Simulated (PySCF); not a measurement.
## Ge3PH9: geometry relaxation

- system: Ge3PH9 ((GeH3)3P)
- method: PBE0-D3(BJ)/def2-SVP geometry optimisation, gas phase (PySCF 2.14.0)

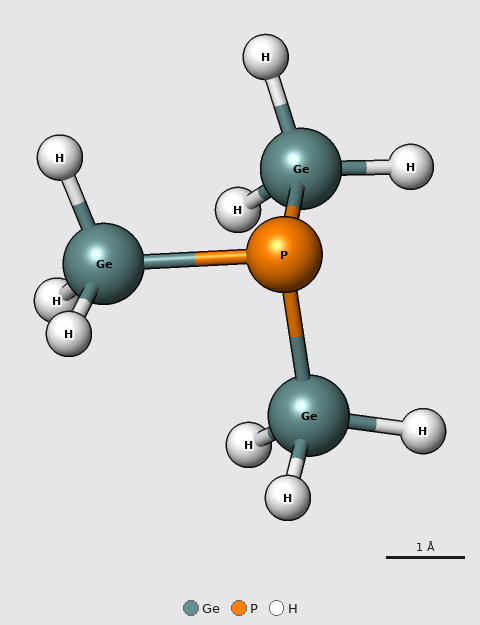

The structure as given in the input (ball-and-stick view, seen at a tilt). Sticks mark near contacts. Bond lengths as drawn: Ge–H 1.47 to 1.54 Å and Ge–P 2.27 to 2.33 Å.

Summary

```json
{"quantity": "outcome", "value": "converged"}
{"quantity": "total energy", "value": "−6575.983944 hartree"}
{"quantity": "dipole moment", "value": "0.79 D"}
{"quantity": "point group", "value": "C3v"}
{"quantity": "hardware", "value": "1 CPU thread, shared host"}
{"quantity": "wall time", "value": "84 s"}
{"quantity": "peak memory", "value": "0.8 GiB"}
```

Input file
```
{"job": {"xc": "PBE0", "basis": "def2-SVP", "d3": "d3bj", "grid": 1, "maxiter": 30, "shake": 0.01, "kind": "geom"}, "charge": 0, "multiplicity": 1}
Ge     1.864130    -0.711840    -0.099800
P      0.064490     0.211500    -1.261300
Ge    -0.334790     1.930190     0.215420
Ge    -1.482530    -1.199140    -0.385930
H      1.648740    -0.905620     1.364740
H      2.198470    -2.020970    -0.685620
H      3.062280     0.191610    -0.253310
H     -0.361860     1.569700     1.678840
H      0.760060     2.978000     0.113090
H     -1.620210     2.603670    -0.090800
H     -2.899690    -0.721230    -0.739750
H     -1.505200    -1.380230     1.120220
H     -1.388070    -2.562540    -0.986140
```

The first line tells a small driver script what to run in PySCF; the rest is the geometry in Å.

Command:
```bash
OMP_NUM_THREADS=1 python <driver script> task.json out
```

Log
```
step   0  E = -6575.97454579  max force = 0.022800
step   1  E = -6575.98298567  max force = 0.008044
step   2  E = -6575.98392265  max force = 0.001306
step   3  E = -6575.98393960  max force = 0.000268
step   4  E = -6575.98394373  max force = 0.000155
optimisation converged
```

Trajectory as extended XYZ (Å, eV, eV/Å), 5 frames, from step=0 to step=4
```
13
Properties=species:S:1:pos:R:3:forces:R:3 step=0 energy=-178941.38182
Ge    1.8641   -0.7118   -0.0998   -0.2355   0.8601  -0.2690
P     0.0645    0.2115   -1.2613    0.4945   0.0853  -0.0434
Ge   -0.3348    1.9302    0.2154    0.6399   0.1065   0.0857
Ge   -1.4825   -1.1991   -0.3859   -1.0088   0.1069   0.1475
H     1.6487   -0.9056    1.3647   -0.3416  -0.0545   0.8965
H     2.1985   -2.0210   -0.6856    0.2011  -1.1724  -0.6178
H     3.0623    0.1916   -0.2533    0.4117   0.4272  -0.1426
H    -0.3619    1.5697    1.6788   -0.0382  -0.4521   0.5930
H     0.7601    2.9780    0.1131    0.3724   0.2149  -0.2282
H    -1.6202    2.6037   -0.0908   -0.9898   0.3784  -0.3711
H    -2.8997   -0.7212   -0.7398   -0.0499   0.2288  -0.1151
H    -1.5052   -1.3802    1.1202    0.2537   0.0814   0.5065
H    -1.3881   -2.5625   -0.9861    0.2903  -0.8106  -0.4421
13
Properties=species:S:1:pos:R:3:forces:R:3 step=1 energy=-178941.61148
Ge    2.0329   -0.7517    0.2774    0.0896  -0.3257   0.1451
P     0.2047    0.1622   -0.8267    0.0081   0.0045  -0.0853
Ge   -0.1370    1.9268    0.6440   -0.2185   0.1110   0.1476
Ge   -1.4375   -1.2518    0.0241    0.0845  -0.1097   0.0614
H     1.7420   -0.9403    1.8052    0.1137   0.0248  -0.3590
H     2.3484   -2.1430   -0.3739   -0.0719   0.4136   0.2081
H     3.2412    0.2055    0.0915   -0.1714  -0.1517   0.0273
H    -0.1598    1.4432    2.1259   -0.0084   0.1102  -0.2326
H     1.0124    2.9455    0.4523   -0.1175  -0.0900   0.0183
H    -1.5034    2.5949    0.2917    0.3193  -0.1394   0.0925
H    -2.8064   -0.6436   -0.3454    0.0464  -0.0515   0.0176
H    -1.3214   -1.3776    1.5668   -0.0471  -0.0312  -0.1523
H    -1.2820   -2.6508   -0.6346   -0.0267   0.2350   0.1114
13
Properties=species:S:1:pos:R:3:forces:R:3 step=2 energy=-178941.63698
Ge    2.0256   -0.7602    0.2776   -0.0240  -0.0671   0.0190
P     0.2068    0.1683   -0.8289    0.0021   0.0097  -0.0284
Ge   -0.1419    1.9296    0.6455   -0.0324  -0.0047   0.0114
Ge   -1.4272   -1.2461    0.0283    0.0437   0.0289   0.0092
H     1.7519   -0.9556    1.7848    0.0109   0.0012  -0.0187
H     2.3371   -2.1264   -0.3653   -0.0091   0.0370   0.0136
H     3.2287    0.1810    0.0958    0.0119   0.0108  -0.0058
H    -0.1720    1.4612    2.1154   -0.0017   0.0035   0.0015
H     0.9986    2.9446    0.4577    0.0127   0.0108  -0.0036
H    -1.4872    2.5927    0.2946    0.0148  -0.0067   0.0008
H    -2.7987   -0.6537   -0.3387   -0.0187  -0.0037   0.0002
H    -1.3205   -1.3886    1.5604   -0.0124  -0.0118   0.0060
H    -1.2671   -2.6276   -0.6293    0.0023  -0.0077  -0.0052
13
Properties=species:S:1:pos:R:3:forces:R:3 step=3 energy=-178941.63744
Ge    2.0226   -0.7640    0.2776   -0.0046  -0.0049   0.0050
P     0.2078    0.1729   -0.8289   -0.0008   0.0068  -0.0065
Ge   -0.1432    1.9330    0.6472    0.0028   0.0001   0.0042
Ge   -1.4228   -1.2441    0.0288    0.0105   0.0138   0.0001
H     1.7516   -0.9620    1.7834    0.0009   0.0007   0.0043
H     2.3293   -2.1267   -0.3682   -0.0014  -0.0049  -0.0058
H     3.2288    0.1747    0.0958    0.0022   0.0011  -0.0016
H    -0.1765    1.4661    2.1172   -0.0003  -0.0005   0.0027
H     0.9984    2.9485    0.4604    0.0003  -0.0004   0.0007
H    -1.4863    2.5959    0.2929   -0.0040   0.0016  -0.0032
H    -2.7985   -0.6579   -0.3367   -0.0027  -0.0052   0.0025
H    -1.3188   -1.3934    1.5608   -0.0047  -0.0032   0.0010
H    -1.2585   -2.6240   -0.6321    0.0018  -0.0051  -0.0035
13
Properties=species:S:1:pos:R:3:forces:R:3 step=4 energy=-178941.63755
Ge    2.0204   -0.7665    0.2774    0.0030   0.0080  -0.0011
P     0.2085    0.1776   -0.8284   -0.0020   0.0036   0.0050
Ge   -0.1438    1.9364    0.6496    0.0053   0.0004   0.0008
Ge   -1.4194   -1.2426    0.0280   -0.0018  -0.0019  -0.0040
H     1.7508   -0.9662    1.7831   -0.0013   0.0008   0.0034
H     2.3215   -2.1287   -0.3721   -0.0009  -0.0072  -0.0045
H     3.2298    0.1687    0.0954   -0.0001  -0.0025   0.0002
H    -0.1801    1.4692    2.1195   -0.0002  -0.0012   0.0006
H     0.9984    2.9517    0.4648   -0.0011  -0.0013   0.0020
H    -1.4859    2.5997    0.2922   -0.0029   0.0012  -0.0011
H    -2.7983   -0.6623   -0.3356    0.0004  -0.0015   0.0004
H    -1.3171   -1.3967    1.5598    0.0003   0.0015  -0.0007
H    -1.2507   -2.6212   -0.6355    0.0013   0.0003  -0.0010
```

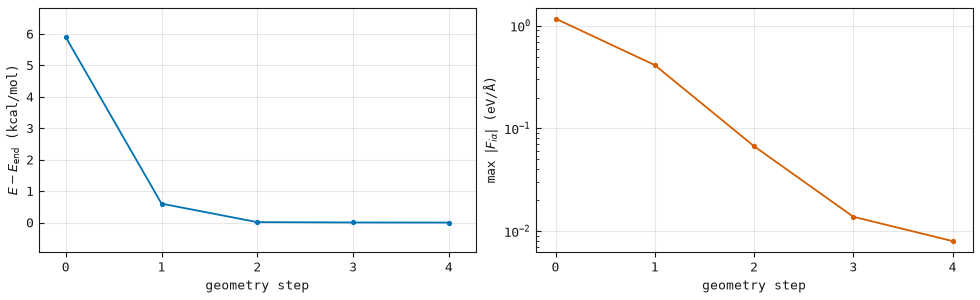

Progress of the relaxation, step by step (steps are counted from 0).

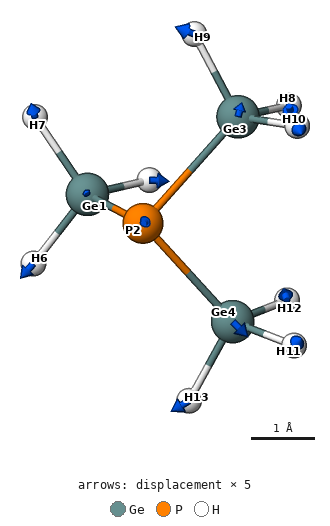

The starting structure with the displacements as blue arrows, magnified 5 times (ball-and-stick view, seen at a tilt). The two geometries are laid on each other by the best rigid fit. The largest moves after the best rigid fit, 0.073 Å, are those of Ge4 and H9. Largest moves by element: H 0.073 Å, Ge 0.073 Å, P 0.040 Å. Among the contacts that change: Ge1–H6 1.473 → 1.539 Å, Ge3–H10 1.483 → 1.539 Å, P2–Ge4 2.269 → 2.324 Å, Ge1–H5 1.493 → 1.543 Å. Among the angles that change: P2–Ge4–H12 117.9° → 112.4°, H8–Ge3–H9 104.1° → 109.4°, H11–Ge4–H13 104.5° → 109.5°. After 4 geometry steps the energy has fallen by 5.90 kcal/mol. Largest force component: 1.2 eV/Å at the start, 0.008 eV/Å at the end. (Atoms are counted from 1 in the order of the input.)

Hardware used: one thread of Intel Xeon Platinum 8488C. The machine was shared with other jobs.
